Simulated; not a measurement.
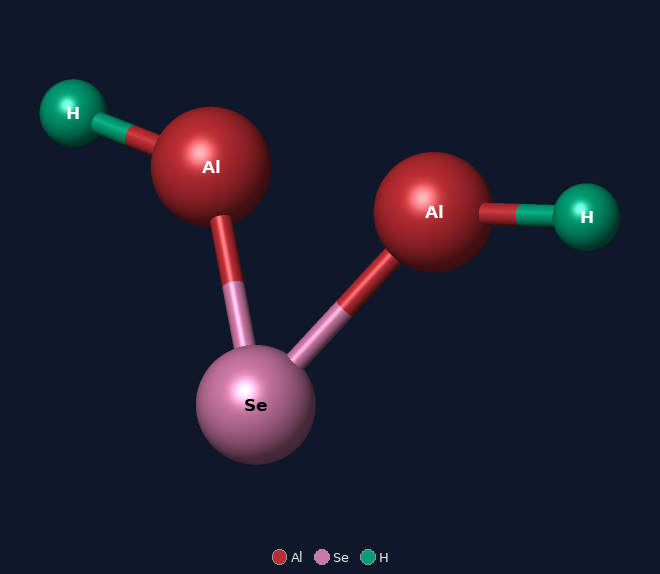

The geometry was computed by an optimisation with PBE0-D4/def2-TZVP. No frequency run is at hand to confirm it as a minimum. Properties computed with RKS PBE0-D4/def2-TZVPP.

Computed properties:

The species is Al₂H₂Se.
- HOMO energy (Kohn–Sham orbital): −6.13 eV
- LUMO energy (Kohn–Sham orbital): −2.29 eV
- HOMO–LUMO gap: 3.84 eV

Timing: the PBE0-D4/def2-TZVPP run behind this (5 atoms in its input) took 2.5 s on 2 threads of Arm Neoverse V2. The host was shared, so the time is rough. The program was a development build.
